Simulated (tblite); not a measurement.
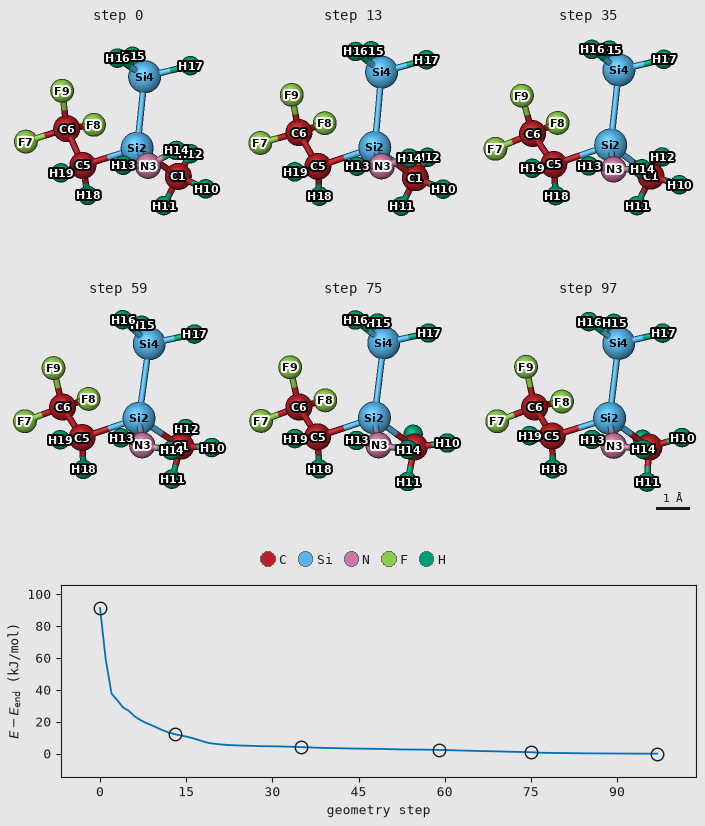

Frames of a relaxation of C₃H₁₀F₃NSi₂, marked on the history of the run. The picture is a ball-and-stick view, seen at a tilt.

Level of theory: tblite 0.8.0, GFN2-xTB geometry optimisation, gas phase. 

> What happens along the run?

After 97 geometry steps the energy has fallen by 91.3 kJ/mol. H10 moves most after the best rigid fit: 0.91 Å. Largest moves by element: H 0.91 Å, F 0.40 Å, N 0.27 Å, Si 0.25 Å, C 0.19 Å. Near-neighbour distances that change, for instance: Si2–Si4 2.220 → 2.331 Å, Si2–C5 1.873 → 1.931 Å, C6–F7 1.403 → 1.349 Å, C1–H10 1.133 → 1.085 Å. Bond angles that change, for instance: N3–Si2–C5 113.8° → 99.8°, Si2–N3–H14 108.2° → 118.3°, N3–Si2–Si4 108.1° → 117.9°. Among other motions, groups turn about C1–Si2 by about 50°, Si2–N3 by about 20°. Cost: 1.4 s on 1 thread of Arm Neoverse N1, on a shared host. From step 0 to 13: H14 moves most (0.27 Å), energy −79.1 kJ/mol. From step 13 to 35: H14 moves most (0.34 Å), energy −8.09 kJ/mol. From step 35 to 59: H10 moves most (0.33 Å), energy −1.75 kJ/mol. From step 59 to 75: H12 moves most (0.32 Å), energy −1.46 kJ/mol. From step 75 to 97: H10 moves most (0.25 Å), energy −0.91 kJ/mol.

```json
{"step": "0", "E − E(0), kJ/mol": "0.00"}
{"step": "1", "E − E(0), kJ/mol": "-32.57"}
{"step": "2", "E − E(0), kJ/mol": "-53.58"}
{"step": "3", "E − E(0), kJ/mol": "-57.79"}
{"step": "4", "E − E(0), kJ/mol": "-62.30"}
{"step": "5", "E − E(0), kJ/mol": "-64.41"}
{"step": "6", "E − E(0), kJ/mol": "-67.86"}
{"step": "7", "E − E(0), kJ/mol": "-70.13"}
{"step": "8", "E − E(0), kJ/mol": "-72.00"}
{"step": "9", "E − E(0), kJ/mol": "-73.47"}
{"step": "10", "E − E(0), kJ/mol": "-75.14"}
{"step": "15", "E − E(0), kJ/mol": "-80.56"}
{"step": "19", "E − E(0), kJ/mol": "-84.63"}
{"step": "24", "E − E(0), kJ/mol": "-86.13"}
{"step": "28", "E − E(0), kJ/mol": "-86.57"}
{"step": "33", "E − E(0), kJ/mol": "-86.92"}
{"step": "37", "E − E(0), kJ/mol": "-87.45"}
{"step": "42", "E − E(0), kJ/mol": "-87.90"}
{"step": "47", "E − E(0), kJ/mol": "-88.22"}
{"step": "51", "E − E(0), kJ/mol": "-88.53"}
{"step": "56", "E − E(0), kJ/mol": "-88.74"}
{"step": "60", "E − E(0), kJ/mol": "-89.02"}
{"step": "65", "E − E(0), kJ/mol": "-89.52"}
{"step": "70", "E − E(0), kJ/mol": "-89.93"}
{"step": "74", "E − E(0), kJ/mol": "-90.26"}
{"step": "79", "E − E(0), kJ/mol": "-90.84"}
{"step": "83", "E − E(0), kJ/mol": "-91.00"}
{"step": "88", "E − E(0), kJ/mol": "-91.15"}
{"step": "92", "E − E(0), kJ/mol": "-91.23"}
{"step": "97", "E − E(0), kJ/mol": "-91.29"}
```
